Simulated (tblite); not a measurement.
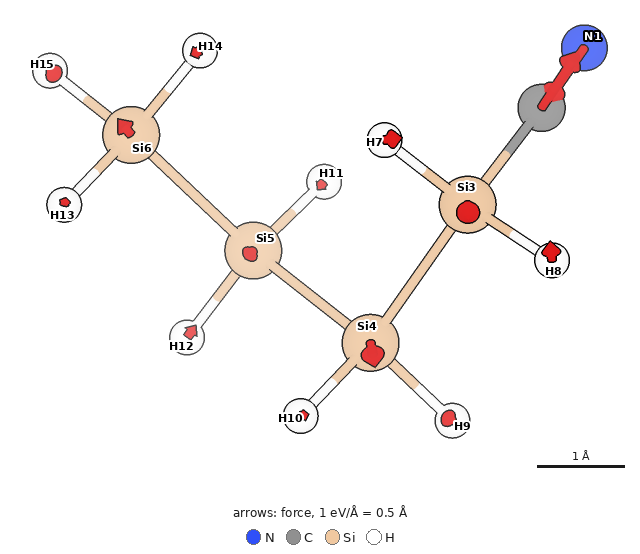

Starting geometry of CH9NSi4 with the computed forces as red arrows. A ball-and-stick model, seen at a tilt.

Method: GFN2-xTB geometry optimisation, gas phase in tblite. 

What follows when this structure is relaxed?

It isn't relaxed: the largest force vector, on the N atom, is 2.13 eV/Å. The final displacements have little in common with the starting forces (cosine between the two patterns 0.15). The largest move after the best rigid fit is that of the N atom, 1.62 Å. By element the largest moves are N 1.62 Å, H 1.49 Å, C 0.86 Å, Si 0.49 Å. Near-neighbour distances that change, for instance: Si–Si 2.283 → 2.323 Å, H–Si 1.491 → 1.464 Å, Si–Si 2.305 → 2.329 Å, Si–Si 2.297 → 2.314 Å. Bond angles that change, for instance: C–Si–H 111.7° → 102.9°, Si–Si–H 109.8° → 118.3°, C–Si–H 111.2° → 102.9°. Among other motions, groups turn about Si–Si by about 55°. Over 164 geometry steps the energy falls by 24.7 kJ/mol. The run took 1.2 s on 1 thread of Arm Neoverse V2 (shared host).
